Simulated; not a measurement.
A series of calculations on C$_{4}$H$_{11}$B

**1. Relaxation**

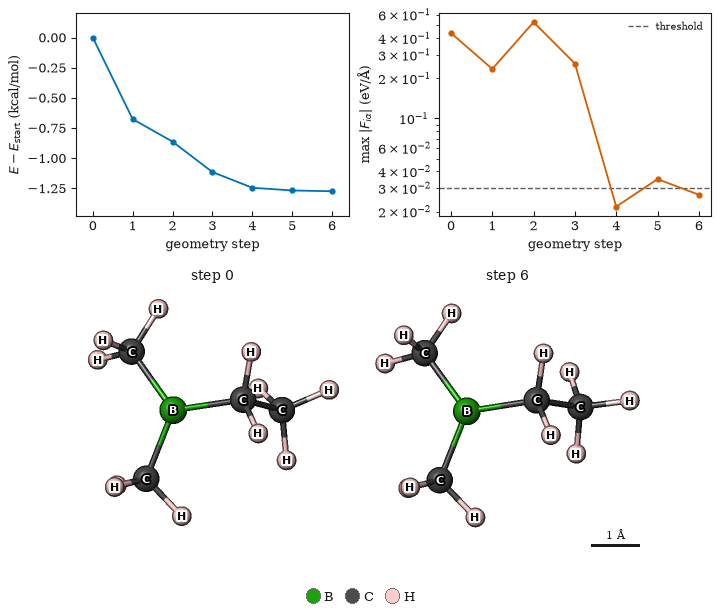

First and last geometry of a relaxation of C$_{4}$H$_{11}$B, with the history of the run. Style: ball-and-stick. Shown face on.

The run was meant to prepare an end point of a later path (reaction) calculation, from a guessed geometry; whether the relaxed structure still is that end point isn't judged here.

Computed with RKS PBE0-D4/def2-mTZVP. Settings: no spin polarisation; force threshold 0.03 eV/Å; at most 50 steps.

What do the curves and the structures tell?

It converged. After 6 geometry steps the energy has fallen by 1.27 kcal/mol. Largest force component: 0.44 eV/Å at the start, 0.027 eV/Å at the end. The largest move after the best rigid fit is that of an H atom, 0.50 Å. By element the largest moves are H 0.50 Å, C 0.10 Å, B 0.05 Å. Among the contacts that change: B–C 1.587 → 1.574 Å, C–H 1.083 → 1.094 Å, C–C 1.543 → 1.537 Å. Among the angles between lasting bonds that change: B–C–C 101.5° → 108.0°, B–C–H 114.6° → 111.8°. The run took 27 s on 4 threads of Arm Neoverse N1 (shared host), peak memory 0.31 GiB.

**2. Relaxation**

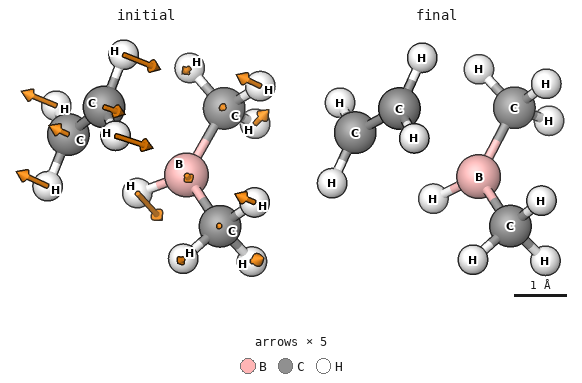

The structure of C4H11B before (left) and after (right) a relaxation, at one scale. The orange arrows give the displacements, 5 times their true length.

The picture is a ball-and-stick view, seen at a tilt.

The run was meant to prepare an end point of a later path (reaction) calculation, from a guessed geometry; whether the relaxed structure still is that end point isn't judged here.

Level of theory: RKS PBE0-D4/def2-mTZVP. (no spin polarisation; force threshold 0.03 eV/Å; at most 50 steps)

Summarise the run.

After 4 accepted moves (5 points after the start) the energy has fallen by 5.45 kJ/mol. Largest force component: 0.62 eV/Å at the start, 0.013 eV/Å at the end. The line search rejected the trial step at point 4 of the run, counted from 0. The atom that moves furthest after the best rigid fit is an H atom (0.21 Å). By element the largest moves are H 0.21 Å, C 0.11 Å, B 0.05 Å. Near-neighbour distances that change, for instance: B–H 1.173 → 1.204 Å. Cost: 24 s on 4 threads of Arm Neoverse N1, on a shared host, peak memory 0.3 GiB.

Limits of the set-up: the start holds two separate molecules, 2.4 Å apart at their closest, whose relative position is a soft coordinate.

**3. Path**

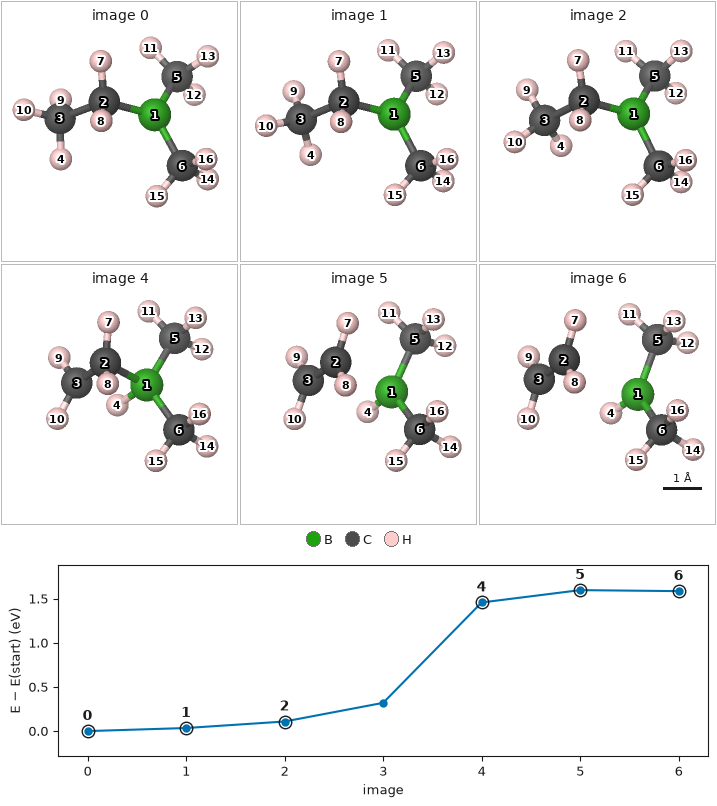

NEB run on C4H11B. Images are numbered from 0 (start) to 6 (end). A ball-and-stick model, seen at a tilt.

These are results of RKS PBE0-D4/def2-mTZVP, not measurements. Set-up: 5 movable images; climbing image; force threshold 0.05 eV/Å; iteration limit 60; starting path through a guess of the saddle point.

Read off the barrier and say what moves.

Answer. Breaking: B1–C2 (1.57 → 2.32 at the top → 2.85 Å), C3–H4 (1.09 → 2.31 at the top → 2.68 Å). Forming: B1–H4 (2.77 → 1.21 at the top → 1.20 Å). Forward barrier 1.60 eV, backward barrier 0.01 eV, with image 5 at the top; the reaction energy is +1.59 eV. The band is converged. At the top, the vibrational analysis gives one imaginary mode (108i cm⁻¹), as a transition state must have.
